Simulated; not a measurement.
```sh
dft run in.yaml --threads 2 --pin off --events-out ev --progress --plain --max-ram 4352MiB
```

```yaml
crystal:
  periodic: [false, false, false]
  atoms:
    - {symbol: C, position_ang: [-0.517540, -0.446934, -0.730262]}
    - {symbol: Si, position_ang: [0.646101, -1.682360, -0.330109]}
    - {symbol: Cl, position_ang: [0.030620, -2.233109, 1.745027]}
    - {symbol: H, position_ang: [-1.331574, -0.070140, -0.111468]}
    - {symbol: H, position_ang: [-0.453265, 0.016108, -1.718032]}
    - {symbol: H, position_ang: [0.674526, 1.808787, 0.383659]}
    - {symbol: H, position_ang: [0.852702, 2.496839, 0.636787]}
basis:
  gaussian: {orbitals: "def2-TZVPPD.json"}
total_charge: -1
hamiltonian: {xc: {name: wB97M-V}}
```

What structure does this define?

Formula CH4ClSi(-). Judged by distances it falls into 2 fragments: CH2ClSi, H2. This geometry has C1 symmetry. Coordination: 1 C trigonal planar; 1 Si bent.

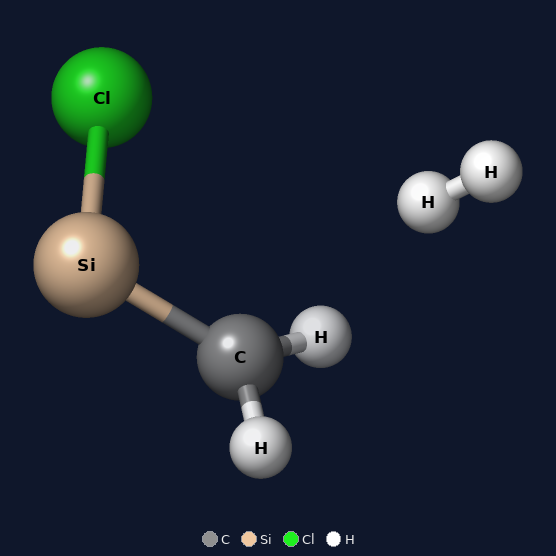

The wB97M-V/def2-TZVPPD run behind this (7 atoms in its input) took 12 s on 2 threads of Arm Neoverse V1. The host was shared, and the program was a development build.
